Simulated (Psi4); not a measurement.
# GaH2O (SMILES [O][GaH2]): a chain of runs

Wanted: a structure relaxation (USVWN-RPA/pcseg-1), then the harmonic vibrations, then a single-point energy (UCCSD(T)/cc-pVDZ) of GaH2O. 

Program for the calculation: Psi4 1.11.

## (1) Starting point

The species is GaH2O (4 atoms), meant as a doublet with charge 0. SMILES: `[O][GaH2]`. Geometry: relaxed at PBE0-D4/def2-TZVP. The run starts from this shape.

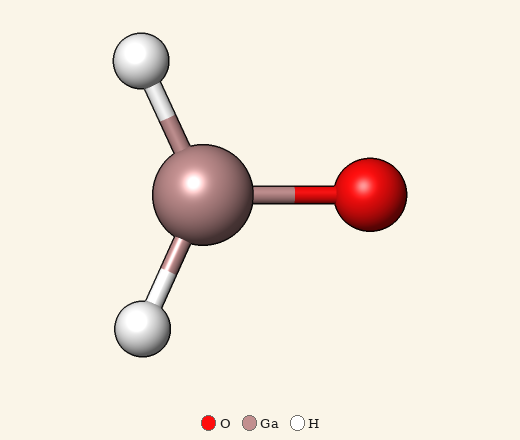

The structure, seen from a chosen angle (oxygen red, gallium pink, hydrogen white).

## (2) A geometry optimisation at USVWN-RPA/pcseg-1 (density fitting) (run 1)

The input, job.dat:

```
memory 1.6 GB

molecule {
  0 2
  O     -1.67373043    -0.93465854     2.49840691
  Ga     0.14891042     0.03684966    -0.19067337
  H     -1.27594308    -0.07710083    -2.75956706
  H      2.90564289     0.86095922     0.41328310
  units bohr
}

set {
  basis        pcseg-1
  reference    uks
  geom_maxiter 60
}

energy_value = optimize("svwn")
print_variables()
```

On the command line:

```bash
$ psi4 job.dat job.out -n 1
```

job.out:

```text
Psi4 1.11 release

gradient() will perform analytic gradient computation.

   => Loading Basis Set <=

    Name: PCSEG-1
    Role: ORBITAL
    Keyword: BASIS

         ---------------------------------------------------------
                                   SCF
                              UKS Reference
                        1 Threads,   1525 MiB Core
         ---------------------------------------------------------

  ==> Geometry <==

    Molecular point group: c1
    Full point group: C1

    Geometry (in Bohr), charge = 0, multiplicity = 2:

       Center              X                  Y                   Z               Mass
    ------------   -----------------  -----------------  -----------------  -----------------
         O           -1.502742998624    -0.800998272446     2.217109734450    15.994914619570
         GA           0.319897851376     0.170509927554    -0.471970545550    68.925573500000
         H           -1.104955648624     0.056559437554    -3.040864235550     1.007825032230
         H            3.076630321376     0.994619487554     0.131985924450     1.007825032230

  Running in c1 symmetry.

  Rotational constants: A =      4.20168  B =      0.38541  C =      0.35303 [cm^-1]
  Rotational constants: A = 125963.08078  B =  11554.22780  C =  10583.43960 [MHz]
  Nuclear repulsion =   97.412422003598010

  Charge       = 0
  Multiplicity = 2
  Electrons    = 41
  Nalpha       = 21
  Nbeta        = 20

  ==> Algorithm <==

  SCF Algorithm Type is DF.
  DIIS enabled.
  MOM disabled.
  Fractional occupation disabled.
  Guess Type is SAD.
  Energy threshold   = 1.00e-08
  Density threshold  = 1.00e-08
  Integral threshold = 1.00e-12

  ==> Primary Basis <==

  Basis Set: PCSEG-1
    Blend: PCSEG-1
    Number of shells: 23
    Number of basis functions: 51
    Number of Cartesian functions: 54
    Spherical Harmonics?: true
    Max angular momentum: 2

  ==> DFT Potential <==

   => LibXC <=

    Version 7.1.2

   => Composite Functional: SVWN <=

    Slater exchange
    Vosko, Wilk & Nusair (VWN5_RPA)

    Deriv               =              1
    GGA                 =          FALSE
    Meta                =          FALSE

    Exchange Hybrid     =          FALSE
    MP2 Hybrid          =          FALSE

   => Exchange Functionals <=

    1.0000         XC_LDA_X

   => Correlation Functionals <=

    1.0000   XC_LDA_C_VWN_RPA

   => LibXC Density Thresholds  <==

    XC_LDA_C_VWN_RPA:  1.00E-15
    XC_LDA_X:  1.00E-15

   => Molecular Quadrature <=

    Radial Scheme          =       TREUTLER
    Pruning Scheme         =           NONE
    Nuclear Scheme         =       TREUTLER

    Blocking Scheme        =         OCTREE
    BS radius alpha        =              1
    Pruning alpha          =              1
    Radial Points          =             75
    Spherical Points       =            302
    Total Points           =          87423
    Total Blocks           =            711
    Max Points             =            256
    Max Functions          =             51
    Weights Tolerance      =       1.00E-15

   => Loading Basis Set <=

    Name: (PCSEG-1 AUX)
    Role: JKFIT
    Keyword: DF_BASIS_SCF

  ==> Integral Setup <==

  DFHelper Memory: AOs need 0.009 GiB; user supplied 1.090 GiB.
  SCF_SUBTYPE=INCORE selected. In-core MEM_DF algorithm will be used.
  Using in-core AOs.

  ==> MemDFJK: Density-Fitted J/K Matrices <==

    J tasked:                   Yes
    K tasked:                    No
    wK tasked:                   No
    Memory [MiB]:              1116
    Algorithm:                 Core
    Schwarz Cutoff:           1E-12
    Mask sparsity (%):       0.3845
    Fitting Condition:        1E-10

   => Auxiliary Basis Set <=

  Basis Set: (PCSEG-1 AUX)
    Blend: DEF2-UNIVERSAL-JKFIT
    Number of shells: 97
    Number of basis functions: 379
    Number of Cartesian functions: 504
    Spherical Harmonics?: true
    Max angular momentum: 5

  Cached 100.0% of DFT collocation blocks in 0.027 [GiB].

  Minimum eigenvalue in the overlap matrix is 2.4387901014E-02.
  Reciprocal condition number of the overlap matrix is 6.8587442830E-03.
    Using symmetric orthogonalization.

  ==> Pre-Iterations <==

  SCF Guess: Superposition of Atomic Densities via on-the-fly atomic UHF (no occupation information).

   -------------------------
    Irrep   Nso     Nmo
   -------------------------
     A         51      51
   -------------------------
    Total      51      51
   -------------------------

  ==> Iterations <==

                           Total Energy        Delta E     RMS |[F,P]|

   @DF-UKS iter SAD: -1994.58217037416239   -1.99458e+03   0.00000e+00
[... 4 lines left out ...]
   @DF-UKS iter   5: -1998.25288744327986   -4.52509e-01   1.51374e-03 DIIS/ADIIS
[... 4 lines left out ...]
   @DF-UKS iter  10: -1998.25662346348622   -2.16448e-08   3.77943e-07 DIIS
[... 4 lines left out ...]
  Energy and wave function converged.
[... 12 lines left out ...]
   @S   Observed:                5.000000000E-01
[... 54 lines left out ...]
    Two-Electron Energy =                 967.8631474957261389
[... 27 lines left out ...]
 Dipole X            :          0.6629002           -0.1334359            0.5294643
[... 122 lines left out ...]
	Measures of convergence in internal coordinates in au.
[... 137 lines left out ...]
   @DF-UKS iter   0: -1998.26531476758510   -1.99827e+03   1.76496e-03
[... 4 lines left out ...]
   @DF-UKS iter   5: -1998.25703422325114   -7.30198e-07   5.28243e-06 DIIS
[... 4 lines left out ...]
  Energy and wave function converged.
[... 12 lines left out ...]
   @S   Observed:                5.000000000E-01
[... 14 lines left out ...]
    Two-Electron Energy =                 968.9070078602043168
[... 27 lines left out ...]
 Dipole X            :          0.6384756           -0.1117539            0.5267217
[... 91 lines left out ...]
	Measures of convergence in internal coordinates in au.
[... 95 lines left out ...]
   @DF-UKS iter   0: -1998.26020765432281   -1.99826e+03   8.44159e-04
[... 4 lines left out ...]
   @DF-UKS iter   5: -1998.25713060821727   -7.55749e-08   2.69317e-06 DIIS
[... 4 lines left out ...]
  Energy and wave function converged.
[... 12 lines left out ...]
   @S   Observed:                5.000000000E-01
[... 14 lines left out ...]
    Two-Electron Energy =                 969.3398064215402883
[... 27 lines left out ...]
 Dipole X            :          0.6203395           -0.0938443            0.5264952
[... 91 lines left out ...]
	Measures of convergence in internal coordinates in au.
[... 95 lines left out ...]
   @DF-UKS iter   0: -1998.25565599895413   -1.99826e+03   1.99354e-03
[... 4 lines left out ...]
   @DF-UKS iter   5: -1998.25666838752250   -8.31471e-08   1.33787e-06 DIIS
[... 4 lines left out ...]
  Energy and wave function converged.
[... 12 lines left out ...]
   @S   Observed:                5.000000000E-01
[... 14 lines left out ...]
    Two-Electron Energy =                 969.4549091812002644
[... 27 lines left out ...]
 Dipole X            :          0.4725491            0.0149936            0.4875427
[... 91 lines left out ...]
	Measures of convergence in internal coordinates in au.
[... 95 lines left out ...]
   @DF-UKS iter   0: -1998.25610577934890   -1.99826e+03   1.70101e-03
[... 4 lines left out ...]
   @DF-UKS iter   5: -1998.25721237183484   -4.79233e-08   9.27799e-07 DIIS
[... 12 lines left out ...]
   @Spin Contamination Metric:   5.032408789E-03
[... 5 lines left out ...]
    Final Occupation by Irrep:
[... 13 lines left out ...]
    DFT Exchange-Correlation Energy =     -81.5179429785790006
[... 27 lines left out ...]
 Dipole Y            :          0.3323996           -0.0468824            0.2855172
[... 95 lines left out ...]
	   Step    Total Energy     Delta E     Max Force     RMS Force      Max Disp      RMS Disp
[... 91 lines left out ...]
   @DF-UKS iter   1: -1998.25721881735922   -1.55367e-04   1.22392e-05 DIIS
[... 4 lines left out ...]
   @DF-UKS iter   6: -1998.25721905693899   -6.86668e-11   4.15344e-08 DIIS
[... 12 lines left out ...]
   @S^2 Expected:                7.500000000E-01
[... 51 lines left out ...]
  @DF-UKS Final Energy: -1998.25721905694400
[... 7 lines left out ...]
    Empirical Dispersion Energy =           0.0000000000000000
[... 27 lines left out ...]
 Dipole Z            :         -0.8320950            0.0658208           -0.7662742
[... 2 lines left out ...]
 ------------------------------------------------------------------------------------

	total time  =          2 seconds =       0.03 minutes

         ------------------------------------------------------------
                                   SCF GRAD
         ------------------------------------------------------------

  ==> Geometry <==

    Molecular point group: c1
    Full point group: C1

    Geometry (in Bohr), charge = 0, multiplicity = 2:

       Center              X                  Y                   Z               Mass
    ------------   -----------------  -----------------  -----------------  -----------------
         O           -1.474129439862    -0.785096454183     2.174764391350    15.994914619570
         GA           0.311496175184     0.165914226047    -0.459550773977    68.925573500000
         H           -1.000973964188     0.097347738368    -3.096421546028     1.007825032230
         H            3.093124827400     1.015759730524     0.010201210999     1.007825032230

  Nuclear repulsion =   98.881919083028606

   => Molecular Quadrature <=

    Radial Scheme          =       TREUTLER
    Pruning Scheme         =           NONE
    Nuclear Scheme         =       TREUTLER

    Blocking Scheme        =         OCTREE
    BS radius alpha        =              1
    Pruning alpha          =              1
    Radial Points          =             75
    Spherical Points       =            302
    Total Points           =          87407
    Total Blocks           =            704
    Max Points             =            256
    Max Functions          =             51
    Weights Tolerance      =       1.00E-15

  -Total Gradient:
     Atom            X                  Y                   Z
    ------   -----------------  -----------------  -----------------
       1       -0.000006647930    -0.000008569601     0.000011163147
       2        0.000019850338     0.000028127658    -0.000034467113
       3        0.000006632586    -0.000002315119    -0.000010674621
       4        0.000009205442    -0.000001715659    -0.000008884378

	total time  =          0 seconds =       0.00 minutes

    			-----------------------------------------

    			 OPTKING 3.0: for geometry optimizations

    			        with contributions from

    			-----------------------------------------

	                            ===> Fragment 1 <==

	 Z (Atomic Numbers)          Masses                          Geom
	       8.000000            15.994915         -1.47412944 -0.78509645  2.17476439
	      31.000000            68.925573          0.31149618  0.16591423 -0.45955077
	       1.000000             1.007825         -1.00097396  0.09734774 -3.09642155
	       1.000000             1.007825          3.09312483  1.01575973  0.01020121

	 - Coordinate -           - BOHR/RAD -       - ANG/DEG -
	 R(1,2)           =         3.321520           1.757673
	 R(2,3)           =         2.946246           1.559086
	 R(2,4)           =         2.946245           1.559086
[... 5 lines of this table left out ...]
	 O(4,2,1,3)       =         0.000364           0.020883

	        --- Internal Coordinate Step in ANG or DEG, aJ/ANG or AJ/DEG ---
	-------------------------------------------------------------------------------
	           Coordinate      Previous         Force          Change          New
	           ----------      --------        ------          ------        ------
	               R(1,2)       1.75767       -0.00023       -0.00008       1.75759
	               R(2,3)       1.55909       -0.00000        0.00001       1.55909
	               R(2,4)       1.55909       -0.00000        0.00000       1.55909
[... 5 lines of this table left out ...]
	           O(4,2,1,3)       0.02088       -0.00000       -0.02116      -0.00028
	-------------------------------------------------------------------------------

	                                 ==> Convergence Check <==

	Measures of convergence in internal coordinates in au.

	Criteria marked as inactive (o), active & met (*), and active & unmet ( ).

	----------------------------------------------------------------------------------------------
	   Step    Total Energy     Delta E     Max Force     RMS Force      Max Disp      RMS Disp
	----------------------------------------------------------------------------------------------
	  Convergence Criteria     1.00e-06 *    3.00e-04 *             o    1.20e-03 *             o
	----------------------------------------------------------------------------------------------
	     6   -1998.25721906   -6.68e-06      2.84e-05 *    1.02e-05 o    3.98e-04 *    2.42e-04 o  ~
	----------------------------------------------------------------------------------------------

Next Geometry in Ang
	Fragment 1 (Ang)

	    O  -0.7800967283  -0.4154172496   1.1508533879
	   Ga   0.1648320644   0.0876266428  -0.2431274565
	    H  -0.5296217205   0.0515940625  -1.6385492898
	    H   1.6367659145   0.5375705255   0.0053178477

    Final optimized geometry and variables:
    Molecular point group: c1
    Full point group: C1

    Geometry (in Bohr), charge = 0, multiplicity = 2:

    O           -1.474129439862    -0.785096454183     2.174764391350
    GA           0.311496175184     0.165914226047    -0.459550773977
    H           -1.000973964188     0.097347738368    -3.096421546028
    H            3.093124827400     1.015759730524     0.010201210999

  Variable Map:
  ----------------------------------------------------------------------------
  "CURRENT ENERGY"              =>   -1998.257219056944
  "CURRENT REFERENCE ENERGY"    =>   -1998.257219056944
  "DD SOLVATION ENERGY"         =>       0.000000000000
  "DFT FUNCTIONAL TOTAL ENERGY" =>   -1998.257219056944
  "DFT TOTAL ENERGY"            =>   -1998.257219056944
  "DFT VV10 ENERGY"             =>       0.000000000000
  "DFT XC ENERGY"               =>     -81.517674329215
  "GRID ELECTRONS ALPHA"        =>      21.000004348759
  "GRID ELECTRONS BETA"         =>      20.000002403337
  "GRID ELECTRONS TOTAL"        =>      41.000006752096
  "NUCLEAR REPULSION ENERGY"    =>      98.881919083029
  "ONE-ELECTRON ENERGY"         =>   -2984.931868547677
  "OPTIMIZATION ITERATIONS"     =>       6.000000000000
  "PCM POLARIZATION ENERGY"     =>       0.000000000000
  "PE ENERGY"                   =>       0.000000000000
  "SCF ITERATION ENERGY"        =>   -1998.257219056944
  "SCF ITERATIONS"              =>       8.000000000000
  "SCF TOTAL ENERGY"            =>   -1998.257219056944
  "TWO-ELECTRON ENERGY"         =>     969.310404736919
  "XC GRID RADIAL POINTS"       =>      75.000000000000
  "XC GRID SPHERICAL POINTS"    =>     302.000000000000
  "XC GRID TOTAL POINTS"        =>   87407.000000000000

  Array Variable Map:
  ----------------------------------------------------------------------------
  "CURRENT DIPOLE"              =>       0.519377012025 ... -0.766274166739 1 by 3
  "CURRENT GRADIENT"            =>      -0.000006647930 ... -0.000008884378 4 by 3
  "DFT TOTAL GRADIENT"          =>      -0.000006647930 ... -0.000008884378 4 by 3
  "SCF DIPOLE"                  =>       0.519377012025 ... -0.766274166739 1 by 3
  "SCF TOTAL ENERGIES"          =>   -1998.257063450006 ... -1998.257219056944 1 by 9
  "SCF TOTAL GRADIENT"          =>      -0.000006647930 ... -0.000008884378 4 by 3

    Psi4 run time: 0:00:16.90

[set-up sections that repeat, and orbital energies of the middle runs, are left out above]
```

Standard output:

```text
Optimizer: Optimization complete!
```

Wall time 18 s (1 thread of Intel Xeon Platinum 8375C at 2.90GHz (Ice Lake), shared host); peak memory 0.27 GiB.

Steps, from the record of the run:

```csv
step,energy from the first frame kept (eV),largest force (eV/Å)
0,0.0000,0.7417
1,-0.0112,0.2779
2,-0.0138,0.0662
3,-0.0012,0.3415
4,-0.0160,0.0298
5,-0.0162,0.0025
```

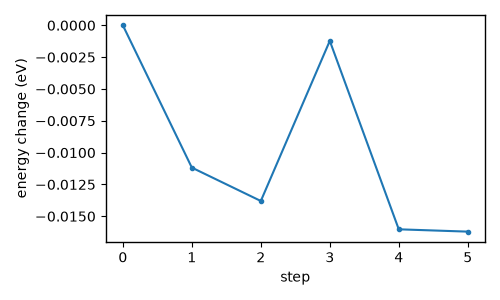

Energy along the run.

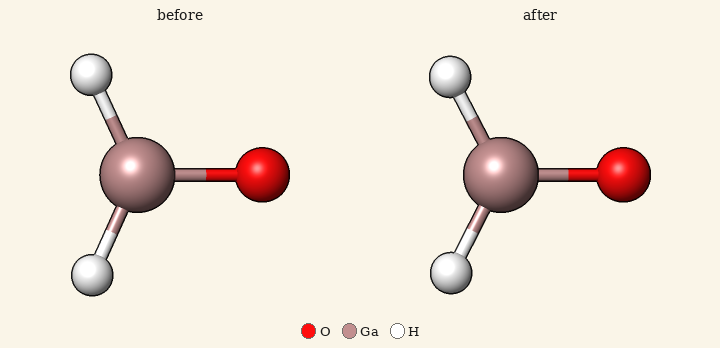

Before and after, at one scale.

After the run. Bond lengths: O1–Ga2 1.758 Å, Ga2–H3 1.559 Å, Ga2–H4 1.559 Å. Angles: O1–Ga2–H3 117.6°, O1–Ga2–H4 117.6°, H3–Ga2–H4 124.7°.

[end of part 1 of 2]
